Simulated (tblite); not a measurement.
**Geometry relaxation of C$_{5}$H$_{11}$BSSi$_{2}$ (part 1 of 2)**

System: C$_{5}$H$_{11}$BSSi$_{2}$.
Method: GFN2-xTB geometry optimisation, gas phase (tblite 0.8.0).

It belongs to a series of runs on one base structure; here: BH inserted into a Si-C bond.

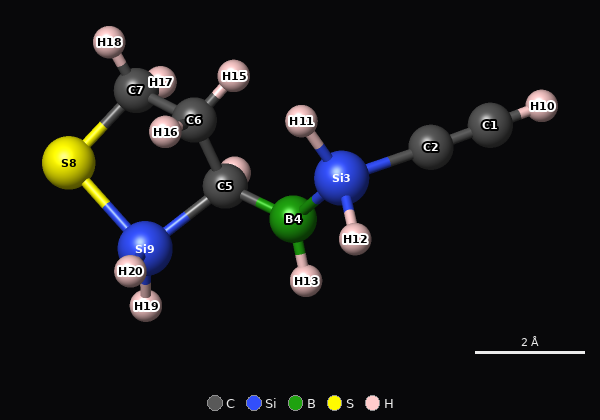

**Figure 1.** The input geometry (ball-and-stick view, seen at a tilt; atoms are numbered from 1 in the order of the input).

## Results in brief

```json
{"quantity": "outcome", "value": "converged"}
{"quantity": "total energy", "value": "−657.9473 eV"}
{"quantity": "hardware", "value": "1 CPU thread, shared host"}
{"quantity": "wall time", "value": "2.2 s"}
{"quantity": "peak memory", "value": "0.18 GiB"}
```

## The input
```
{"job": {"kind": "relax", "xc": "GFN2-xTB", "basis": "xTB"}, "charge": 0, "multiplicity": 1}
C      4.521100     0.197500    -0.105400
C      3.473200    -0.414300    -0.147700
Si     1.915100    -1.360100    -0.160800
B      0.589600    -0.287200    -1.108300
C     -0.667000     0.355900    -0.457300
C     -0.876000     0.045800     0.991800
C     -2.022800     0.933400     1.470600
S     -3.469900     0.434600     0.463600
Si    -2.255300    -0.343200    -1.175900
H      5.419900     0.765500    -0.074400
H      1.516200    -1.755600     1.171300
H      2.170900    -2.533500    -1.007800
H      0.584900    -0.410400    -2.284900
H     -0.697100     1.471100    -0.572000
H     -0.013400     0.290300     1.628500
H     -1.215300    -1.010500     1.179100
H     -1.791800     2.003900     1.223700
H     -2.273500     0.771500     2.524000
H     -2.628400     0.242800    -2.441000
H     -2.285600    -1.796600    -1.120200
```

The first line tells a small driver script what to run in tblite; the rest is the geometry in Å.

Launched with:
```bash
OMP_NUM_THREADS=1 python <driver script> task.json out
```

## Output
```
step      E/eV     max force
  0    -657.37925    2.048
  1    -657.45702    3.833
  2    -657.52553    2.001
  3    -657.58400    0.520
  4    -657.63002    0.447
  5    -657.67457    0.778
  6    -657.70999    0.550
  7    -657.73849    0.444
  8    -657.76268    0.443
  9    -657.78303    0.484
 10    -657.79901    0.302
 11    -657.81129    0.265
 12    -657.82245    0.263
 13    -657.83416    0.308
 14    -657.84513    0.286
 15    -657.85267    0.167
 16    -657.85714    0.154
 17    -657.86067    0.147
 18    -657.86432    0.178
 19    -657.86811    0.189
 20    -657.87157    0.142
 21    -657.87415    0.123
 22    -657.87583    0.084
 23    -657.87714    0.098
 24    -657.87847    0.101
 25    -657.87997    0.105
 26    -657.88154    0.102
 27    -657.88297    0.081
 28    -657.88425    0.094
 29    -657.88566    0.096
 30    -657.88748    0.129
 31    -657.88975    0.148
 32    -657.89232    0.163
 33    -657.89474    0.181
 34    -657.89659    0.130
 35    -657.89785    0.111
 36    -657.89884    0.093
 37    -657.89991    0.098
 38    -657.90122    0.115
 39    -657.90255    0.086
 40    -657.90368    0.084
 41    -657.90484    0.080
 42    -657.90641    0.130
 43    -657.90858    0.163
 44    -657.91094    0.133
 45    -657.91276    0.090
 46    -657.91404    0.097
 47    -657.91532    0.105
 48    -657.91683    0.102
 49    -657.91815    0.089
 50    -657.91882    0.065
 51    -657.91912    0.065
 52    -657.91944    0.042
 53    -657.91969    0.031
 54    -657.91994    0.036
 55    -657.92023    0.051
 56    -657.92049    0.040
 57    -657.92071    0.031
 58    -657.92088    0.033
 59    -657.92105    0.036
 60    -657.92127    0.043
 61    -657.92150    0.039
 62    -657.92175    0.038
 63    -657.92205    0.043
 64    -657.92242    0.052
 65    -657.92286    0.049
 66    -657.92327    0.054
 67    -657.92362    0.057
 68    -657.92398    0.052
 69    -657.92451    0.059
 70    -657.92531    0.073
 71    -657.92617    0.067
 72    -657.92677    0.050
 73    -657.92709    0.042
 74    -657.92736    0.035
 75    -657.92773    0.045
 76    -657.92818    0.055
 77    -657.92855    0.052
 78    -657.92887    0.047
 79    -657.92918    0.048
 80    -657.92978    0.053
 81    -657.93037    0.059
 82    -657.93127    0.078
 83    -657.93201    0.073
 84    -657.93274    0.065
 85    -657.93365    0.077
 86    -657.93473    0.073
 87    -657.93609    0.122
 88    -657.93747    0.084
 89    -657.93875    0.060
 90    -657.93930    0.057
 91    -657.93983    0.058
 92    -657.94050    0.053
 93    -657.94157    0.059
 94    -657.94259    0.056
 95    -657.94345    0.057
 96    -657.94397    0.059
 97    -657.94442    0.056
 98    -657.94478    0.067
 99    -657.94526    0.043
100    -657.94554    0.039
101    -657.94593    0.039
102    -657.94622    0.029
103    -657.94641    0.024
104    -657.94656    0.025
105    -657.94668    0.022
106    -657.94679    0.075
107    -657.94690    0.025
108    -657.94700    0.023
109    -657.94709    0.017
110    -657.94713    0.016
111    -657.94718    0.012
112    -657.94720    0.012
113    -657.94723    0.012
114    -657.94725    0.016
115    -657.94729    0.012
116    -657.94731    0.008
```

## Trajectory as extended XYZ (Å, eV, eV/Å), 11 of the 117 frames kept, from step=0 to step=116
```
20
Properties=species:S:1:pos:R:3:forces:R:3 step=0 energy=-657.37925
C     4.5211    0.1975   -0.1054   -0.6990  -0.3080  -0.0090
C     3.4732   -0.4143   -0.1477    1.8250   0.8890   0.2690
Si    1.9151   -1.3601   -0.1608   -0.6900  -0.0320  -0.6870
B     0.5896   -0.2872   -1.1083   -0.3330  -0.3140  -0.4930
C    -0.6670    0.3559   -0.4573    0.7620   0.3110  -0.4740
C    -0.8760    0.0458    0.9918   -0.4240   0.2130   1.8000
C    -2.0228    0.9334    1.4706    0.1320   0.2200  -0.4150
S    -3.4699    0.4346    0.4636   -0.1770  -0.0780  -0.3420
Si   -2.2553   -0.3432   -1.1759   -0.8230   0.3090   0.1900
H     5.4199    0.7655   -0.0744   -0.3300  -0.2370  -0.0460
H     1.5162   -1.7556    1.1713    0.1270  -0.2730   0.5200
H     2.1709   -2.5335   -1.0078    0.1550  -0.3030   0.1510
H     0.5849   -0.4104   -2.2849    0.1010   0.4500   0.0490
H    -0.6971    1.4711   -0.5720    0.1310  -0.7350  -0.1650
H    -0.0134    0.2903    1.6285    0.0360  -0.2720  -0.1760
H    -1.2153   -1.0105    1.1791    0.6970   0.7460  -0.1740
H    -1.7918    2.0039    1.2237   -0.3330  -0.7930   0.5680
H    -2.2735    0.7715    2.5240    0.0100   0.2790  -0.2850
H    -2.6284    0.2428   -2.4410   -0.1490   0.0480  -0.1970
H    -2.2856   -1.7966   -1.1202   -0.0180  -0.1200  -0.0840
20
Properties=species:S:1:pos:R:3:forces:R:3 step=12 energy=-657.82245
C     4.5082    0.2079   -0.0919    0.1860   0.0890  -0.0100
C     3.4948   -0.4375   -0.0939   -0.0980  -0.0420  -0.1100
Si    1.9178   -1.4107   -0.2339   -0.0360  -0.1420   0.0490
B     0.5477   -0.3808   -1.1801   -0.0520   0.1020   0.1010
C    -0.6510    0.2879   -0.4574   -0.0860   0.0280  -0.0530
C    -0.8627    0.0942    1.0488    0.0560   0.0950   0.0880
C    -2.0594    0.9276    1.4825   -0.0840  -0.0680  -0.1820
S    -3.5092    0.4554    0.4578   -0.2010  -0.0650  -0.0980
Si   -2.3346   -0.2956   -1.1654    0.0700  -0.0790  -0.0780
H     5.4115    0.7535   -0.0787   -0.0880  -0.0300   0.0390
H     1.6403   -1.7991    1.1665   -0.0160   0.0060  -0.0130
H     2.2727   -2.6720   -0.9094    0.0850  -0.0630  -0.0160
H     0.5974   -0.1856   -2.3401    0.0880   0.0020   0.0420
H    -0.6184    1.3660   -0.6889   -0.0050  -0.1140   0.1030
H     0.0109    0.3880    1.6326    0.0940   0.1100  -0.0120
H    -1.0502   -0.9704    1.2591   -0.0020   0.2630   0.0050
H    -1.8982    1.9952    1.3040    0.0810  -0.1240   0.1040
H    -2.3676    0.7747    2.5155    0.1390  -0.0310  -0.0090
H    -2.7070    0.2630   -2.4568   -0.0320   0.0500   0.0790
H    -2.3481   -1.7606   -1.1734   -0.1000   0.0130  -0.0290
20
Properties=species:S:1:pos:R:3:forces:R:3 step=23 energy=-657.87714
C     4.4924    0.1916   -0.1036   -0.0200  -0.0050   0.0030
C     3.4826   -0.4589   -0.1667   -0.0140  -0.0170   0.0370
Si    1.9220   -1.4750   -0.2430    0.0160   0.0060   0.0020
B     0.5550   -0.4004   -1.1581    0.0650   0.0320   0.0000
C    -0.6555    0.2752   -0.4611   -0.0130  -0.0040  -0.0500
C    -0.8468    0.1442    1.0502    0.0210   0.0130   0.0130
C    -2.0849    0.9160    1.4694    0.0010  -0.0030   0.0420
S    -3.5260    0.4257    0.4452   -0.0540  -0.0740  -0.0340
Si   -2.3393   -0.3117   -1.1785   -0.0150   0.0030   0.0030
H     5.3816    0.7545   -0.0453   -0.0400  -0.0130  -0.0170
H     1.6594   -1.8248    1.1701    0.0160  -0.0180  -0.0140
H     2.3471   -2.7338   -0.8909   -0.0510   0.0220  -0.0030
H     0.6849   -0.1335   -2.2983   -0.0140  -0.0380   0.0130
H    -0.6317    1.3479   -0.6991   -0.0060   0.0030  -0.0560
H     0.0161    0.5320    1.5954    0.0490   0.0550   0.0090
H    -0.9679   -0.9062    1.3270    0.0070  -0.0100  -0.0060
H    -1.9489    1.9903    1.3368    0.0020  -0.0060   0.0000
H    -2.3615    0.7190    2.5022   -0.0120   0.0140   0.0540
H    -2.7440    0.3210   -2.4269    0.0430  -0.0070   0.0310
H    -2.4395   -1.7721   -1.2278    0.0180   0.0470  -0.0290
20
Properties=species:S:1:pos:R:3:forces:R:3 step=35 energy=-657.89785
C     4.4591    0.1812   -0.0960   -0.0540  -0.0350  -0.0070
C     3.4702   -0.5036   -0.1284   -0.0150  -0.0010  -0.0190
Si    1.9020   -1.5085   -0.2170    0.0090   0.0410  -0.0080
B     0.5626   -0.3979   -1.1369    0.0350  -0.0240   0.0130
C    -0.6549    0.3008   -0.4744    0.0800  -0.0150   0.0750
C    -0.8143    0.2139    1.0463    0.0180   0.0130   0.0010
C    -2.0967    0.8988    1.4836   -0.0260  -0.0140  -0.0080
S    -3.5204    0.2853    0.4950    0.0260  -0.0140  -0.0310
Si   -2.3295   -0.3197   -1.1803    0.0060   0.0260   0.0300
H     5.3332    0.7684   -0.0635   -0.0200  -0.0200   0.0080
H     1.6737   -1.9028    1.1904   -0.0300   0.0000  -0.0420
H     2.2689   -2.7541   -0.9262    0.0020   0.0290   0.0350
H     0.7151   -0.1681   -2.2809   -0.0270   0.0010  -0.0220
H    -0.6489    1.3610   -0.7658    0.0110  -0.0030   0.0420
H     0.0280    0.6872    1.5583    0.0220   0.0130  -0.0170
H    -0.8455   -0.8336    1.3563    0.0050  -0.0040  -0.0080
H    -2.0351    1.9782    1.3405   -0.0500  -0.0020  -0.0290
H    -2.3412    0.6935    2.5243    0.0150   0.0160   0.0030
H    -2.6935    0.3890   -2.3994   -0.0500   0.0040  -0.0080
H    -2.4380   -1.7679   -1.3290    0.0420  -0.0080  -0.0070
20
Properties=species:S:1:pos:R:3:forces:R:3 step=46 energy=-657.91404
C     4.4056    0.1581   -0.0952    0.0190   0.0010   0.0110
C     3.4261   -0.5393   -0.1152   -0.0120  -0.0160   0.0040
Si    1.8603   -1.5414   -0.2143    0.0080  -0.0180  -0.0150
B     0.5656   -0.3910   -1.1392   -0.0450  -0.0540  -0.0030
C    -0.6184    0.3466   -0.4626    0.0050  -0.0010   0.0220
C    -0.7696    0.2834    1.0591   -0.0190   0.0240   0.0420
C    -2.1041    0.8754    1.4834   -0.0180   0.0210  -0.0150
S    -3.4764    0.1042    0.5326    0.0020  -0.0260   0.0710
Si   -2.2774   -0.3160   -1.1840    0.0420  -0.0070   0.0040
H     5.2761    0.7511   -0.0657   -0.0230  -0.0200   0.0040
H     1.6037   -1.9668    1.1808   -0.0060   0.0390  -0.0590
H     2.2236   -2.7819   -0.9310    0.0130   0.0090   0.0140
H     0.6810   -0.2003   -2.2956    0.0290   0.0240   0.0210
H    -0.6093    1.4049   -0.7601   -0.0440  -0.0410  -0.0090
H     0.0414    0.8338    1.5453   -0.0310   0.0320   0.0110
H    -0.7194   -0.7501    1.4134   -0.0090   0.0100  -0.0960
H    -2.1574    1.9466    1.2869    0.0550   0.0120   0.0050
H    -2.3169    0.6992    2.5365   -0.0090  -0.0030  -0.0180
H    -2.7234    0.4397   -2.3492    0.0060   0.0020   0.0050
H    -2.3161   -1.7554   -1.4289    0.0380   0.0130   0.0010
```

Hardware used: one thread of Arm Neoverse N1. The machine was shared with other jobs.
